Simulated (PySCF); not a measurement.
# BrH₇OSi₃: core binding energies at several levels of theory

Aim: compute the core binding energies of BrH₇OSi₃ (`O[SiH2][SiH2][SiH2]Br`) at several levels, and see how far they spread and what each costs.

Computed with PySCF 2.14.0, with density-fitted response routines of our own, on a single molecule in the gas phase. Atoms are numbered from 0 throughout.

## Step 1: The starting structure

12 atoms, charge 0, multiplicity 1; geometry from: PBE0-D3(BJ)/def2-SVP.

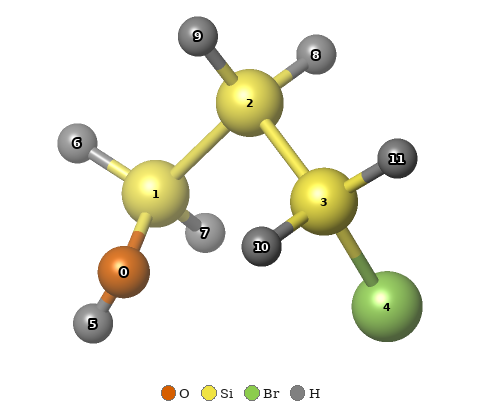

The starting geometry (oxygen orange, silicon yellow, bromine green, hydrogen grey), atoms numbered.

## Step 2: Core-electron binding energies: SCAN, X2C

The job: settings as JSON, then the geometry in Å.

```
{"job": {"kind": "xps"}, "charge": 0, "multiplicity": 1}
O     -1.119470    -1.688291     0.329183
Si    -1.694457    -0.190682    -0.147095
Si     0.062600     1.244748     0.429315
Si     2.005993     0.008114     0.013167
Br     1.884045    -0.705092    -2.108701
H     -1.610391    -2.463744     0.041135
H     -2.971069     0.161917     0.553658
H     -1.960658    -0.137142    -1.619400
H      0.067516     2.483709    -0.408531
H      0.010990     1.630320     1.875691
H      2.110011    -1.185267     0.899082
H      3.256417     0.815040     0.132234
```

Method: delta-SCF UKS SCAN, pcX-2 on the ionised atom, pcseg-1 elsewhere, spin-free X2C.

Run with:

```bash
OMP_NUM_THREADS=1 python probes_run.py task.json out
```

One launch serves the whole session: the jobs run in the order shown.

What it wrote:

```text
ground state, core basis on atom 0 (O), 161 functions
  cycle   1  E = -3548.17311084  |g| = 8.33e-01
  cycle   2  E = -3547.69870898  |g| = 1.75e+00
  cycle   3  E = -3548.29290316  |g| = 1.33e-01
  cycle   4  E = -3548.29607915  |g| = 6.55e-02
  cycle   5  E = -3548.29755219  |g| = 1.66e-02
  cycle   6  E = -3548.29764256  |g| = 3.80e-03
  cycle   7  E = -3548.29765273  |g| = 1.24e-03
  cycle   8  E = -3548.29765050  |g| = 1.94e-04
  E(ground) = -3548.53778001 Eh
hole in O 1s of atom 0
  cycle   1  E = -3527.68617091  |g| = 2.22e+00
  cycle   2  E = -3525.64258794  |g| = 2.51e+00
  cycle   3  E = -3528.26118132  |g| = 6.53e-01
  cycle   4  E = -3528.48058395  |g| = 1.89e-01
  cycle   5  E = -3528.49855795  |g| = 8.70e-02
  cycle   6  E = -3528.50376551  |g| = 2.62e-02
  cycle   7  E = -3528.50425920  |g| = 8.51e-03
  cycle   8  E = -3528.50431404  |g| = 1.77e-03
  cycle   9  E = -3528.50431697  |g| = 7.45e-04
  cycle  10  E = -3528.50431696  |g| = 1.53e-04
  E(ion) = -3528.74502303 Eh   <S^2> = 0.7618   hole on atom = 1.000   binding energy = 538.588 eV
ground state, core basis on atom 1 (Si), 172 functions
  cycle   1  E = -3548.36426862  |g| = 2.96e-01
  cycle   2  E = -3548.36258003  |g| = 1.23e-01
  cycle   3  E = -3548.36065003  |g| = 1.55e-01
  cycle   4  E = -3548.36517132  |g| = 1.31e-02
  cycle   5  E = -3548.36519561  |g| = 1.96e-03
  cycle   6  E = -3548.36519549  |g| = 2.69e-04
  E(ground) = -3548.56602398 Eh
hole in Si 1s of atom 1
  cycle   1  E = -3479.41685334  |g| = 4.35e+00
  cycle   2  E = -3477.69348489  |g| = 2.54e+00
  cycle   3  E = -3475.45581105  |g| = 2.16e+00
  cycle   4  E = -3480.27404260  |g| = 6.22e-01
  cycle   5  E = -3480.34859223  |g| = 5.47e-01
  cycle   6  E = -3480.47173199  |g| = 1.27e-01
  cycle   7  E = -3480.48093228  |g| = 4.15e-02
  cycle   8  E = -3480.48189843  |g| = 1.29e-02
  cycle   9  E = -3480.48200804  |g| = 3.75e-03
  cycle  10  E = -3480.48202014  |g| = 8.30e-04
  cycle  11  E = -3480.48201905  |g| = 2.23e-04
  E(ion) = -3480.68996384 Eh   <S^2> = 0.7524   hole on atom = 1.000   binding energy = 1847.002 eV
hole in Si 2p of atom 1
  cycle   1  E = -3544.07810289  |g| = 1.24e+00
  cycle   2  E = -3542.34596544  |g| = 1.62e+00
  cycle   3  E = -3544.15281184  |g| = 5.60e-01
  cycle   4  E = -3544.39922424  |g| = 1.00e-01
  cycle   5  E = -3544.40309111  |g| = 1.02e-01
  cycle   6  E = -3544.40749871  |g| = 3.41e-02
  cycle   7  E = -3544.40793258  |g| = 8.29e-03
  cycle   8  E = -3544.40798013  |g| = 1.75e-03
  cycle   9  E = -3544.40798450  |g| = 9.29e-04
  cycle  10  E = -3544.40798464  |g| = 2.41e-04
  E(ion) = -3544.61909666 Eh   <S^2> = 0.7515   hole on atom = 1.002   binding energy = 107.401 eV
  2p3/2 = 107.163 eV   2p1/2 = 107.787 eV
ground state, core basis on atom 2 (Si), 172 functions
  cycle   1  E = -3548.35578741  |g| = 2.86e-01
  cycle   2  E = -3548.35586990  |g| = 3.10e-02
  cycle   3  E = -3548.35579247  |g| = 3.22e-02
  cycle   4  E = -3548.35600268  |g| = 1.07e-02
  cycle   5  E = -3548.35602565  |g| = 1.95e-03
  cycle   6  E = -3548.35602459  |g| = 1.37e-04
  E(ground) = -3548.55712591 Eh
hole in Si 1s of atom 2
  cycle   1  E = -3479.42903242  |g| = 4.35e+00
  cycle   2  E = -3479.17579878  |g| = 2.27e+00
  cycle   3  E = -3479.87216510  |g| = 8.96e-01
  cycle   4  E = -3480.44100935  |g| = 3.15e-01
  cycle   5  E = -3480.50337313  |g| = 1.13e-01
  cycle   6  E = -3480.50945214  |g| = 4.96e-02
  cycle   7  E = -3480.51067069  |g| = 1.53e-02
  cycle   8  E = -3480.51076057  |g| = 6.64e-03
  cycle   9  E = -3480.51078275  |g| = 1.10e-03
  cycle  10  E = -3480.51078390  |g| = 3.24e-04
  E(ion) = -3480.71896465 Eh   <S^2> = 0.7526   hole on atom = 1.000   binding energy = 1845.970 eV
hole in Si 2p of atom 2
  cycle   1  E = -3544.08663011  |g| = 1.24e+00
  cycle   2  E = -3543.79431505  |g| = 1.20e+00
  cycle   3  E = -3544.36751459  |g| = 2.79e-01
  cycle   4  E = -3544.42264064  |g| = 1.08e-01
  cycle   5  E = -3544.42906382  |g| = 4.76e-02
  cycle   6  E = -3544.43061589  |g| = 7.42e-03
  cycle   7  E = -3544.43062984  |g| = 5.76e-03
  cycle   8  E = -3544.43064186  |g| = 1.24e-03
  cycle   9  E = -3544.43064212  |g| = 4.32e-04
  E(ion) = -3544.64283017 Eh   <S^2> = 0.7528   hole on atom = 1.002   binding energy = 106.513 eV
  2p3/2 = 106.313 eV   2p1/2 = 106.936 eV
ground state, core basis on atom 3 (Si), 172 functions
  cycle   1  E = -3548.35692626  |g| = 2.87e-01
  cycle   2  E = -3548.35695957  |g| = 3.67e-02
  cycle   3  E = -3548.35684743  |g| = 3.37e-02
  cycle   4  E = -3548.35714383  |g| = 8.06e-03
  cycle   5  E = -3548.35717232  |g| = 1.15e-03
  cycle   6  E = -3548.35717116  |g| = 2.92e-04
  E(ground) = -3548.55993410 Eh
hole in Si 1s of atom 3
  cycle   1  E = -3479.39760833  |g| = 4.35e+00
  cycle   2  E = -3477.55661445  |g| = 2.60e+00
  cycle   3  E = -3470.91890180  |g| = 2.70e+00
  cycle   4  E = -3480.32290268  |g| = 4.89e-01
  cycle   5  E = -3480.38575997  |g| = 3.74e-01
  cycle   6  E = -3480.47261815  |g| = 7.82e-02
  cycle   7  E = -3480.47554746  |g| = 2.83e-02
  cycle   8  E = -3480.47581524  |g| = 1.61e-02
  cycle   9  E = -3480.47594622  |g| = 4.57e-03
  cycle  10  E = -3480.47595661  |g| = 1.12e-03
  cycle  11  E = -3480.47595909  |g| = 2.18e-04
  E(ion) = -3480.68417377 Eh   <S^2> = 0.7528   hole on atom = 1.000   binding energy = 1846.994 eV
hole in Si 2p of atom 3
  cycle   1  E = -3544.05687232  |g| = 1.24e+00
  cycle   2  E = -3542.21036233  |g| = 1.74e+00
  cycle   3  E = -3544.10666273  |g| = 6.54e-01
  cycle   4  E = -3544.38493849  |g| = 1.49e-01
  cycle   5  E = -3544.39049905  |g| = 1.34e-01
  cycle   6  E = -3544.39848026  |g| = 3.04e-02
  cycle   7  E = -3544.39896220  |g| = 1.05e-02
  cycle   8  E = -3544.39903329  |g| = 2.70e-03
  cycle   9  E = -3544.39904047  |g| = 7.87e-04
  cycle  10  E = -3544.39904265  |g| = 2.31e-04
  E(ion) = -3544.61122552 Eh   <S^2> = 0.7524   hole on atom = 1.002   binding energy = 107.450 eV
  2p3/2 = 107.180 eV   2p1/2 = 107.807 eV
```

Run time: 29 s. Hardware: 1 thread of Intel Xeon 6975P-C, shared host; peak memory 0.65 GiB.

Binding energies by hole, beside the orbital energy of the ground state; the difference holds orbital relaxation and, for a density functional, its self-interaction error:

```tsv
hole	stands for	environment	ΔSCF (eV; 2p as the shell's mean)	−ε (eV)	⟨S²⟩
O1s on O0	O0	oxygen bonded to Si, H	538.59	516.9	0.762
Si1s on Si1	Si1	silicon bonded to O, Si, 2 H	1847.00	1794.0	0.752
Si2p on Si1	Si1	silicon bonded to O, Si, 2 H	107.37	96.7	0.752
Si1s on Si2	Si2	silicon bonded to 2 Si, 2 H	1845.97	1793.4	0.753
Si2p on Si2	Si2	silicon bonded to 2 Si, 2 H	106.52	96.3	0.753
Si1s on Si3	Si3	silicon bonded to Br, Si, 2 H	1846.99	1794.3	0.753
Si2p on Si3	Si3	silicon bonded to Br, Si, 2 H	107.39	97.0	0.752
```

With the spin-orbit splitting: Si1 2p3/2 107.16, 2p1/2 107.79 eV; Si2 2p3/2 106.31, 2p1/2 106.94 eV; Si3 2p3/2 107.18, 2p1/2 107.81 eV. The table gives each 2p level as the mean over the whole 2p shell (two parts 2p3/2, one part 2p1/2), which differs a little from the single hole in the log.

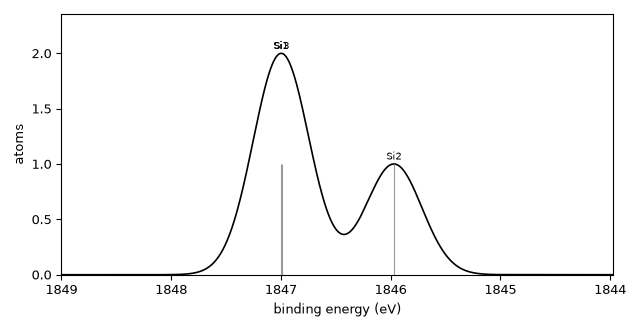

The Si1s photoelectron lines, weighted by the number of atoms. Lines are broadened to a width of 0.60 eV (Gaussian).

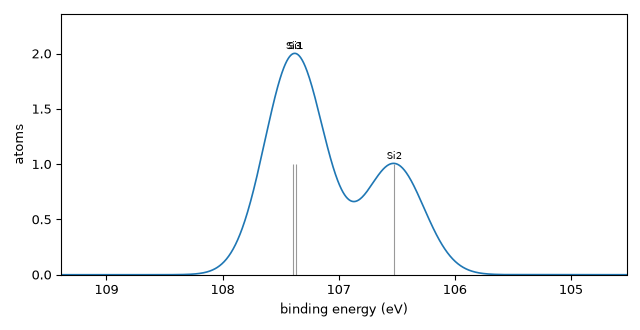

The Si2p photoelectron lines, weighted by the number of atoms. Lines are broadened to a width of 0.60 eV (Gaussian).

## Step 3: Core-electron binding energies: B3LYP, X2C

Settings changed since step 2:

```diff
@@ -1,2 +1,2 @@
-{"job": {"kind": "xps"}, "charge": 0, "multiplicity": 1}
+{"job": {"kind": "xps", "xc": "B3LYP"}, "charge": 0, "multiplicity": 1}
 O     -1.119470    -1.688291     0.329183
```

Method: delta-SCF UKS B3LYP, pcX-2 on the ionised atom, pcseg-1 elsewhere, spin-free X2C.

What it wrote:

```text
ground state, core basis on atom 0 (O), 161 functions
  cycle   1  E = -3548.32829703  |g| = 8.13e-01
  cycle   2  E = -3548.03391578  |g| = 1.47e+00
  cycle   3  E = -3548.44681503  |g| = 1.02e-01
  cycle   4  E = -3548.44868092  |g| = 5.11e-02
  cycle   5  E = -3548.44954482  |g| = 8.65e-03
  cycle   6  E = -3548.44956734  |g| = 1.50e-03
  cycle   7  E = -3548.44956970  |g| = 4.37e-04
  E(ground) = -3548.45230832 Eh
hole in O 1s of atom 0
  cycle   1  E = -3527.85275584  |g| = 2.23e+00
  cycle   2  E = -3525.98255367  |g| = 2.48e+00
  cycle   3  E = -3528.46768314  |g| = 5.89e-01
  cycle   4  E = -3528.64999927  |g| = 1.59e-01
  cycle   5  E = -3528.66228688  |g| = 6.19e-02
  cycle   6  E = -3528.66457955  |g| = 1.85e-02
  cycle   7  E = -3528.66481868  |g| = 5.26e-03
  cycle   8  E = -3528.66483797  |g| = 7.86e-04
  cycle   9  E = -3528.66483891  |g| = 3.48e-04
  E(ion) = -3528.66781937 Eh   <S^2> = 0.7567   hole on atom = 1.000   binding energy = 538.363 eV
ground state, core basis on atom 1 (Si), 172 functions
  cycle   1  E = -3548.49015350  |g| = 1.69e-01
  cycle   2  E = -3548.48995827  |g| = 6.52e-02
  cycle   3  E = -3548.48988987  |g| = 6.19e-02
  cycle   4  E = -3548.49057021  |g| = 1.08e-02
  cycle   5  E = -3548.49058611  |g| = 1.03e-03
  cycle   6  E = -3548.49058841  |g| = 8.48e-05
  E(ground) = -3548.49321448 Eh
hole in Si 1s of atom 1
  cycle   1  E = -3479.58009113  |g| = 4.39e+00
  cycle   2  E = -3478.22978376  |g| = 2.43e+00
  cycle   3  E = -3477.07312086  |g| = 1.73e+00
  cycle   4  E = -3480.47178250  |g| = 6.13e-01
  cycle   5  E = -3480.60598044  |g| = 3.66e-01
  cycle   6  E = -3480.66061817  |g| = 9.13e-02
  cycle   7  E = -3480.66405421  |g| = 3.07e-02
  cycle   8  E = -3480.66471411  |g| = 6.68e-03
  cycle   9  E = -3480.66474013  |g| = 1.54e-03
  cycle  10  E = -3480.66474137  |g| = 2.95e-04
  E(ion) = -3480.66741990 Eh   <S^2> = 0.7518   hole on atom = 1.000   binding energy = 1845.634 eV
hole in Si 2p of atom 1
  cycle   1  E = -3544.21083634  |g| = 1.23e+00
  cycle   2  E = -3543.73967701  |g| = 1.28e+00
  cycle   3  E = -3544.47485584  |g| = 3.03e-01
  cycle   4  E = -3544.54319171  |g| = 6.74e-02
  cycle   5  E = -3544.54418044  |g| = 5.60e-02
  cycle   6  E = -3544.54535944  |g| = 1.10e-02
  cycle   7  E = -3544.54541243  |g| = 2.98e-03
  cycle   8  E = -3544.54541674  |g| = 8.30e-04
  cycle   9  E = -3544.54542048  |g| = 3.53e-04
  E(ion) = -3544.54809440 Eh   <S^2> = 0.7519   hole on atom = 1.002   binding energy = 107.352 eV
  2p3/2 = 107.119 eV   2p1/2 = 107.738 eV
ground state, core basis on atom 2 (Si), 172 functions
  cycle   1  E = -3548.48091379  |g| = 1.62e-01
  cycle   2  E = -3548.48097568  |g| = 3.15e-02
  cycle   3  E = -3548.48096727  |g| = 2.67e-02
  cycle   4  E = -3548.48109278  |g| = 8.54e-03
  cycle   5  E = -3548.48110697  |g| = 1.05e-03
  cycle   6  E = -3548.48110556  |g| = 9.82e-05
  E(ground) = -3548.48392080 Eh
hole in Si 1s of atom 2
  cycle   1  E = -3479.59396651  |g| = 4.39e+00
  cycle   2  E = -3479.81381890  |g| = 2.06e+00
  cycle   3  E = -3480.43068503  |g| = 6.44e-01
  cycle   4  E = -3480.65615872  |g| = 2.40e-01
  cycle   5  E = -3480.69321646  |g| = 6.46e-02
  cycle   6  E = -3480.69543047  |g| = 1.82e-02
  cycle   7  E = -3480.69557956  |g| = 7.35e-03
  cycle   8  E = -3480.69560131  |g| = 1.05e-03
  cycle   9  E = -3480.69560204  |g| = 2.57e-04
  E(ion) = -3480.69837338 Eh   <S^2> = 0.7519   hole on atom = 1.000   binding energy = 1844.539 eV
hole in Si 2p of atom 2
  cycle   1  E = -3544.22063910  |g| = 1.23e+00
  cycle   2  E = -3544.14430044  |g| = 1.06e+00
  cycle   3  E = -3544.54588537  |g| = 1.80e-01
  cycle   4  E = -3544.56613429  |g| = 7.80e-02
  cycle   5  E = -3544.56965366  |g| = 2.80e-02
  cycle   6  E = -3544.57013873  |g| = 4.06e-03
  cycle   7  E = -3544.57013956  |g| = 1.80e-03
  cycle   8  E = -3544.57014380  |g| = 4.86e-04
  E(ion) = -3544.57290371 Eh   <S^2> = 0.7530   hole on atom = 1.002   binding energy = 106.424 eV
  2p3/2 = 106.208 eV   2p1/2 = 106.826 eV
ground state, core basis on atom 3 (Si), 172 functions
  cycle   1  E = -3548.48291022  |g| = 1.64e-01
  cycle   2  E = -3548.48295779  |g| = 3.59e-02
  cycle   3  E = -3548.48297248  |g| = 2.50e-02
  cycle   4  E = -3548.48311352  |g| = 5.50e-03
  cycle   5  E = -3548.48312212  |g| = 6.62e-04
  cycle   6  E = -3548.48312577  |g| = 1.74e-04
  E(ground) = -3548.48692085 Eh
hole in Si 1s of atom 3
  cycle   1  E = -3479.56312809  |g| = 4.39e+00
  cycle   2  E = -3479.46946736  |g| = 2.22e+00
  cycle   3  E = -3480.08590246  |g| = 8.97e-01
  cycle   4  E = -3480.57121335  |g| = 3.64e-01
  cycle   5  E = -3480.65750644  |g| = 7.66e-02
  cycle   6  E = -3480.65990655  |g| = 4.09e-02
  cycle   7  E = -3480.66053539  |g| = 1.23e-02
  cycle   8  E = -3480.66060703  |g| = 1.78e-03
  cycle   9  E = -3480.66061123  |g| = 3.15e-04
  E(ion) = -3480.66433694 Eh   <S^2> = 0.7520   hole on atom = 1.000   binding energy = 1845.547 eV
hole in Si 2p of atom 3
  cycle   1  E = -3544.19217980  |g| = 1.23e+00
  cycle   2  E = -3543.89609037  |g| = 1.24e+00
  cycle   3  E = -3544.46192762  |g| = 3.22e-01
  cycle   4  E = -3544.53241729  |g| = 9.50e-02
  cycle   5  E = -3544.53781811  |g| = 3.05e-02
  cycle   6  E = -3544.53827158  |g| = 9.20e-03
  cycle   7  E = -3544.53830561  |g| = 1.78e-03
  cycle   8  E = -3544.53830809  |g| = 5.25e-04
  cycle   9  E = -3544.53830851  |g| = 1.60e-04
  E(ion) = -3544.54208280 Eh   <S^2> = 0.7532   hole on atom = 1.002   binding energy = 107.345 eV
  2p3/2 = 107.070 eV   2p1/2 = 107.693 eV
```

It took 53 s on 1 thread of Intel Xeon 6975P-C, shared host; peak memory 0.8 GiB.

The holes in one table. −ε is the ground-state orbital energy:

```tsv
hole	stands for	environment	ΔSCF (eV; 2p as the shell's mean)	−ε (eV)	⟨S²⟩
O1s on O0	O0	oxygen bonded to Si, H	538.36	521.1	0.757
Si1s on Si1	Si1	silicon bonded to O, Si, 2 H	1845.63	1803.5	0.752
Si2p on Si1	Si1	silicon bonded to O, Si, 2 H	107.33	99.3	0.752
Si1s on Si2	Si2	silicon bonded to 2 Si, 2 H	1844.54	1802.9	0.752
Si2p on Si2	Si2	silicon bonded to 2 Si, 2 H	106.41	98.8	0.753
Si1s on Si3	Si3	silicon bonded to Br, Si, 2 H	1845.55	1803.8	0.752
Si2p on Si3	Si3	silicon bonded to Br, Si, 2 H	107.28	99.6	0.753
```

With the spin-orbit splitting: Si1 2p3/2 107.12, 2p1/2 107.74 eV; Si2 2p3/2 106.21, 2p1/2 106.83 eV; Si3 2p3/2 107.07, 2p1/2 107.69 eV. The table gives each 2p level as the mean over the whole 2p shell (two parts 2p3/2, one part 2p1/2), which differs a little from the single hole in the log.

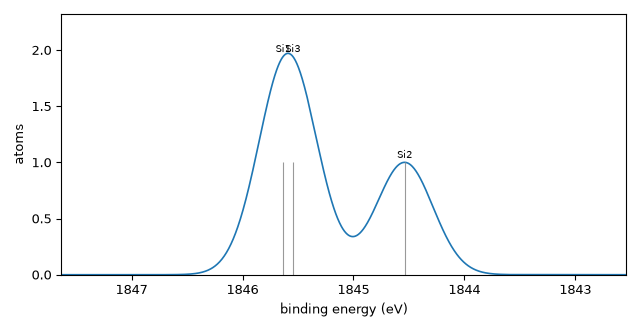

The Si1s photoelectron lines, weighted by the number of atoms. Lines are broadened to a width of 0.60 eV (Gaussian).

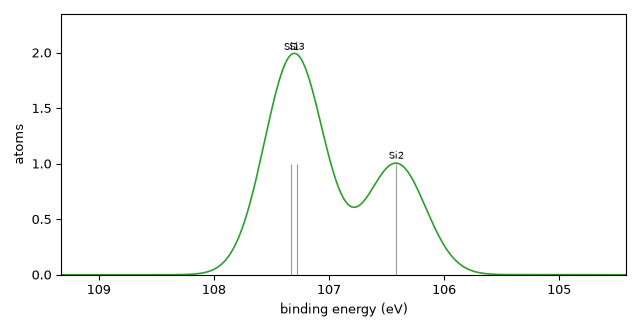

The Si2p photoelectron lines, weighted by the number of atoms. Lines are broadened to a width of 0.60 eV (Gaussian).

(Continued in part 2 of 4.)
